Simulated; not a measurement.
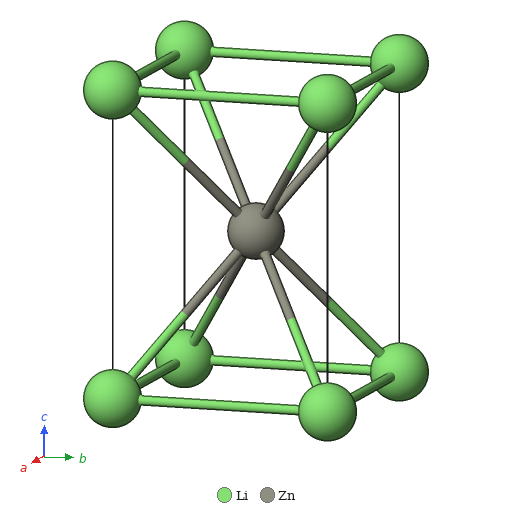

System: LiZn, space group P4/mmm (No. 123) (cell built by us, not taken from a database). The picture shows the conventional cell.

Input of the run:
```
crystal:
  lattice:
    - [1.9768910366, -1.9771806915, 0.0]
    - [1.9768910366, 1.9771806915, 0.0]
    - [0.0, 0.0, 3.8751522687]
  atoms:
    - { symbol: Li, position: [0.0, 0.0, 0.0] }
    - { symbol: Zn, position: [0.5, 0.5, 0.5] }
basis:
  ecutwfc: 420
kpoints:
  mp_grid: { grid: [20, 20, 14] }
hamiltonian:
  xc: pbe
scf:
  occupations: { method: fermi_dirac, width: 0.15 }
output:
  eigenvalues: true
phonons:
  method: dfpt
  eigenvectors: true
```

Command:
```bash
dft run input.yaml --threads 1 --pin off --max-ram 2560MiB --backend cpu --events-out ev --progress --plain --runs-dir out
```

How it was computed, with an electronic-structure code: harmonic phonon frequencies at the zone centre with atoms at rest in the given cell, without the long-range term of polar modes, the three translations left out, imaginary frequencies are negative; plane waves with PAW datasets, Γ-centred k mesh. Level: PBE, no spin polarisation.

| setting | value |
| --- | --- |
| wave cutoff | 420 eV |
| k mesh | 20×20×14 |
| occupations | Fermi–Dirac |
| smearing width | 0.15 eV |
| pressure | 0 GPa |
| phonon method | linear response |

Describe the result: the zone-centre optical phonon frequencies (the three acoustic modes are left out).

No frequency is imaginary, so the structure is stable to these displacements (zone-boundary modes weren't tested here). The highest mode lies at 318.3 cm⁻¹. The optical modes lie at 266.0 (×2), 318.3 cm⁻¹.

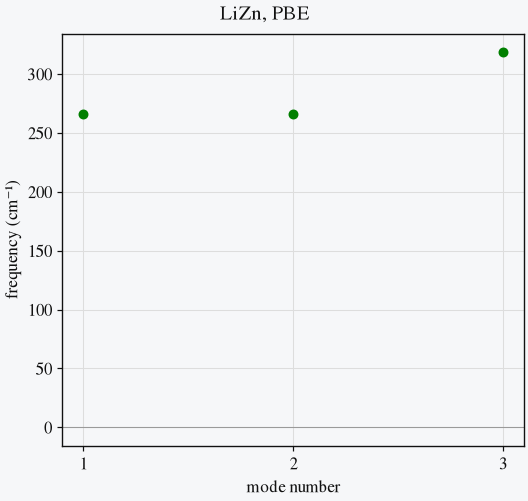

Note: metal sensitive to the k mesh.

Run time: the PBE phonon run behind this took 1.7 min of wall time on one thread of Intel Xeon Platinum 8375C (Ice Lake), with a peak memory of 1.3 GiB. The host was shared, and the program was a development build.
